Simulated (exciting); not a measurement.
# Ce L₃-edge absorption of CeO2, all-electron BSE

Wanted: the near-edge spectrum and the bound core excitons at the Ce L₃ edge of CeO2.

Program: exciting sodium. Level of theory: X-ray absorption, core-level Bethe-Salpeter equation, exchange and statically screened direct term, Tamm-Dancoff, all-electron LAPW+lo PBE. Results are calculated unless marked as measured.

### Step 1. Set-up

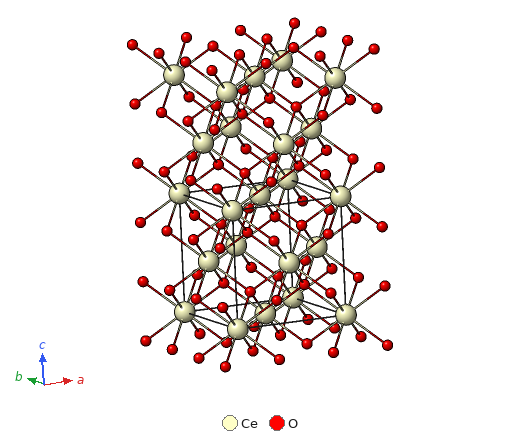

Start, viewed from a free direction; cerium light yellow, oxygen red. 1×1×2 cells are drawn. This picture shows the conventional cell, with its axes. Some periodic images of atoms are drawn too.

Coordinates:

```xyz
3
Lattice="0.0000 2.7037 2.7037 2.7037 0.0000 2.7037 2.7037 2.7037 0.0000" Properties=species:S:1:pos:R:3 pbc="T T T"
Ce    0.0000    0.0000    0.0000
O     4.0555    4.0555    4.0555
O     1.3518    1.3518    1.3518
```

Differences between curves are given as r.m.s. difference over r.m.s. height.

### Step 2. The self-consistent potential

The species files are the program's own, with muffin-tin radii set in the input.

input.xml reads:

```
<input>
  <title>CeO2</title>
  <structure speciespath="." autormt="false" epslat="1.0e-5">
    <crystal>
      <basevect>0.0000000000 5.1091580359 5.1091580359</basevect>
      <basevect>5.1091580359 0.0000000000 5.1091580359</basevect>
      <basevect>5.1091580359 5.1091580359 0.0000000000</basevect>
    </crystal>
    <species speciesfile="Ce.xml" rmt="2.464">
      <atom coord="0.0000000000 0.0000000000 0.0000000000"/>
    </species>
    <species speciesfile="O.xml" rmt="1.828">
      <atom coord="0.7500000000 0.7500000000 0.7500000000"/>
      <atom coord="0.2500000000 0.2500000000 0.2500000000"/>
    </species>
  </structure>
  <groundstate do="fromscratch" xctype="GGA_PBE" ngridk="5 5 5" rgkmax="7" gmaxvr="14" nempty="8" swidth="0.001" maxscl="100" epsengy="1e-5"/>
</input>
```

Started as:

```bash
$ OMP_NUM_THREADS=1 mpirun -n 4 exciting
```

Log:

```text
EXCITING SODIUM started
********************************************************************************
* Ground-state run starting from atomic densities                              *
********************************************************************************
+ Starting initialization                                                      +
 Lattice vectors (cartesian) :
      0.0000000000      5.1091580359      5.1091580359
      5.1091580359      0.0000000000      5.1091580359
      5.1091580359      5.1091580359      0.0000000000
 Reciprocal lattice vectors (cartesian) :
     -0.6148943978      0.6148943978      0.6148943978
      0.6148943978     -0.6148943978      0.6148943978
      0.6148943978      0.6148943978     -0.6148943978
 Unit cell volume                           :     266.7337710291
 Brillouin zone volume                      :       0.9299542854
 Species :    1 (Ce)
     parameters loaded from                 :    Ce.xml
     name                                   :    cerium
     nuclear charge                         :     -58.00000000
     electronic charge                      :      58.00000000
     atomic mass                            :  255415.84300000
     muffin-tin radius                      :       2.46400000
     # of radial points in muffin-tin       :     600
     atomic positions (lattice) :
       1 :   0.00000000  0.00000000  0.00000000
 Species :    2 (O)
     parameters loaded from                 :    O.xml
     name                                   :    oxygen
     nuclear charge                         :      -8.00000000
     electronic charge                      :       8.00000000
     atomic mass                            :   29165.12203000
     muffin-tin radius                      :       1.82800000
     # of radial points in muffin-tin       :     250
     atomic positions (lattice) :
       1 :   0.75000000  0.75000000  0.75000000
       2 :   0.25000000  0.25000000  0.25000000
 Total number of atoms per unit cell        :       3
 Spin treatment                             :    spin-unpolarised
 Number of Bravais lattice symmetries       :      48
 Number of crystal symmetries               :      48
 k-point grid                               :       5    5    5
 Total number of k-points                   :      10
 k-point set is reduced with crystal symmetries
 R^MT_min * |G+k|_max (rgkmax)              :       7.00000000
 Species with R^MT_min                      :       2 (O)
 Maximum |G+k| for APW functions            :       3.82932166
 Maximum |G| for potential and density      :      14.00000000
 G-vector grid sizes                        :      36    36    36
 Total number of G-vectors                  :   12339
 Maximum angular momentum used for
     APW functions                          :       8
     computing H and O matrix elements      :       8
     potential and density                  :       8
     inner part of muffin-tin               :       2
 Total nuclear charge                       :     -74.00000000
 Total electronic charge                    :      74.00000000
 Total core charge                          :      50.00000000
 Total valence charge                       :      24.00000000
 Number of empty states                     :       8
 Total number of valence states             :      21
 Maximum Hamiltonian size                   :     299
 Maximum number of plane-waves              :     271
 Total number of local-orbitals             :      28
 Exchange-correlation type                  :      20
     Perdew-Burke-Ernzerhof, Phys. Rev. Lett. 77, 3865 (1996)
     Generalised gradient approximation (GGA)
 Smearing scheme                            :    Gaussian
 Smearing width                             :       0.00100000
 Using multisecant Broyden potential mixing
+ Ending initialization                                                        +
********************************************************************************
* Groundstate module started                                                   *
********************************************************************************
 Output level for this task is set to normal
+ Self-consistent loop started                                                 +
 Density and potential initialised from atomic data
+ SCF iteration number :    1                                                  +
 Total energy                               :     -8965.19426450
 _______________________________________________________________
 Fermi energy                               :         0.29661358
 Kinetic energy                             :      9698.91815574
 Coulomb energy                             :    -18436.89961074
 Exchange energy                            :      -223.46183459
 Correlation energy                         :        -3.75097491
 DOS at Fermi energy (states/Ha/cell)       :         0.00000000
 Electron charges :
     core                                   :        50.00000000
     core leakage                           :         0.00113783
     valence                                :        24.00000000
     interstitial                           :         3.08963662
     charge in muffin-tin spheres :
                  atom     1    Ce          :        53.69266002
                  atom     2     O          :         8.60885168
                  atom     3     O          :         8.60885168
     total charge in muffin-tins            :        70.91036338
     total charge                           :        74.00000000
 Estimated fundamental gap                  :         0.29645958
        valence-band maximum at    7      0.8000  0.2000  0.0000
     conduction-band minimum at    9      0.6000  0.4000  0.0000
[... further iterations ...]
| Convergence targets achieved. Performing final SCF iteration                 +
 Total energy                               :     -9016.12263558
 _______________________________________________________________
 Fermi energy                               :         0.30321437
 Kinetic energy                             :      9661.70409888
 Coulomb energy                             :    -18450.43669233
 Exchange energy                            :      -223.61083867
 Correlation energy                         :        -3.77920346
 DOS at Fermi energy (states/Ha/cell)       :         0.00000000
 Electron charges :
     core                                   :        50.00000000
     core leakage                           :         0.00078517
     valence                                :        24.00000000
     interstitial                           :         3.52526228
     charge in muffin-tin spheres :
                  atom     1    Ce          :        54.88823683
                  atom     2     O          :         7.79325045
                  atom     3     O          :         7.79325045
     total charge in muffin-tins            :        70.47473772
     total charge                           :        74.00000000
 Estimated fundamental gap                  :         0.07981020
        valence-band maximum at    7      0.8000  0.2000  0.0000
     conduction-band minimum at    6      0.6000  0.2000  0.0000
+ Self-consistent loop stopped                                                 +
 STATE.OUT is written
********************************************************************************
* Groundstate module stopped                                                   *
********************************************************************************
 Total time spent (seconds)                 :        31.78
- CAUTION! Warnings have been written in file WARNING.OUT !                    -
| EXCITING SODIUM stopped                                                      =
```

Elapsed: 33 s, on 4 MPI ranks of Arm Neoverse V1, shared host.

The warnings file holds hints only, no warning.

The mesh shows a gap of 2.17 eV. Core levels (Dirac, from the valence top):

```
atom  level  energy (eV)
  Ce  3s1/2      -1380.3
  Ce  3p1/2      -1227.9
  Ce  3p3/2      -1140.1
  Ce  3d3/2       -873.8
  Ce  3d5/2       -855.0
  Ce  4s1/2       -273.8
  Ce  4p1/2       -217.1
  Ce  4p3/2       -198.2
  Ce  4d3/2       -105.2
  Ce  4d5/2       -101.9
   O  1s1/2       -503.7
```

### Step 3. A richer basis for the empty states

Each species file gets more local orbitals, built from u and its energy derivative at 0.15 Ha and u at 0.9 Ha.

input.xml is that of step 2.

SPECIES.xml, added lines reads:

```
<lo l="L">  <!-- L = 0, 1, 2, and 3 from Cs on -->
  <wf matchingOrder="0" trialEnergy="0.1500" searchE="false"/>
  <wf matchingOrder="1" trialEnergy="0.1500" searchE="false"/>
  <wf matchingOrder="0" trialEnergy="0.9000" searchE="false"/>
</lo>
```

Started as:

```bash
$ OMP_NUM_THREADS=1 mpirun -n 4 exciting
```

Log:

```text
EXCITING SODIUM started
********************************************************************************
* Ground-state run starting from atomic densities                              *
********************************************************************************
+ Starting initialization                                                      +
[... lattice and species ...]
 Spin treatment                             :    spin-unpolarised
 Number of Bravais lattice symmetries       :      48
[...]
+ Self-consistent loop stopped                                                 +
 STATE.OUT is written
********************************************************************************
* Groundstate module stopped                                                   *
********************************************************************************
 Total time spent (seconds)                 :        35.45
- CAUTION! Warnings have been written in file WARNING.OUT !                    -
| EXCITING SODIUM stopped                                                      =
[key lines of the parts left out:]
Total energy                               :     -9016.12434816
Fermi energy                               :         0.30446374
```

The job ended after 38 s (4 MPI ranks).

Against the first ground state the total energy moves by -16 meV an atom and the gap by 0.01 eV.

[end of part 1 of 3]

[Banner, clock and machine lines of the logs are left out without a mark of their own.]

[Logs are printed without paths, hosts, clocks, repeated set-up lines and the standing remarks that a program may print on its own settings, such as how far it seeks lower states.]

[Hosts, paths, dates, database ids (printed as entryN), source tags and the programs' standing remarks are cut or masked in the printed files.]
